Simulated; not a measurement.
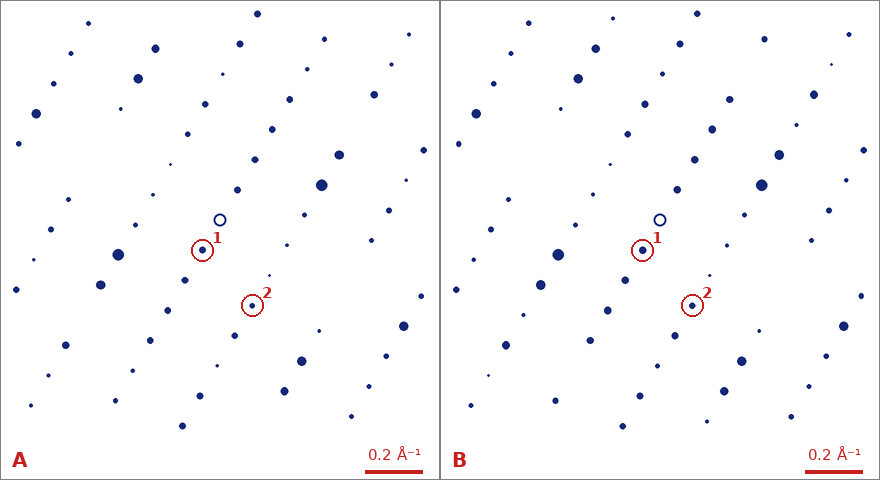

Kinematic electron diffraction patterns (120 kV, B = 0.5 Å², same scale) along [110] of the run's own cell, for the start and the end of one relaxation of SrSb2Pt4 with the program, DFT, PAW plane waves, r2scan. k mesh 6×6×6. The start is a generated model structure, and the relaxation ends in the nearest stationary point of its symmetry, not necessarily the ground state. Spot 1 is 0 0 -1 and spot 2 is -1 1 -2 in both.

Start structure:

```yaml
crystal:
  lattice:
    - [4.58356, 0.00000, 0.00000]
    - [-2.29178, 3.96948, 0.00000]
    - [0.00000, -2.64632, 8.06697]
  atoms:
    - { symbol: Sr, position: [0.00000, 0.00000, 0.00000] }
    - { symbol: Pt, position: [0.14193, 0.28386, 0.42579] }
    - { symbol: Pt, position: [0.85807, 0.71614, 0.57421] }
    - { symbol: Pt, position: [0.43502, 0.87004, 0.30506] }
    - { symbol: Pt, position: [0.56498, 0.12996, 0.69494] }
    - { symbol: Sb, position: [0.25457, 0.50914, 0.76371] }
    - { symbol: Sb, position: [0.74543, 0.49086, 0.23629] }
```

**Which pattern belongs to the start structure, and which to the relaxed one?**

A is the start: its cell gives d(1) = 8.067 Å, d(2) = 3.069 Å and an angle of 50.6°. The spot positions hardly differ, so the intensities decide: those computed from the start structure match A, and B is the relaxed structure.

**Name reflections whose intensity changes strongly on relaxation.**

0 0 3 goes from 11 to 21 % of the strongest spot.

**Summarise the relaxation behind the change.**

The cell was held fixed; with the mean shift removed, the atoms moved by up to 0.11 Å relative to the cell; the space group stayed R-3m (No. 166); the free energy fell by 16 meV an atom.

The run behind this (7 atoms in its input) took 3.2 min of wall time on 2 threads of Arm Neoverse V1, with a peak memory of 1.1 GiB. Launch command: `dft run input.yaml --threads 2 --pin off --max-ram 2560MiB --backend cpu --events-out ev --progress --plain --runs-dir out`. The host was shared with other jobs. The program was a development build.
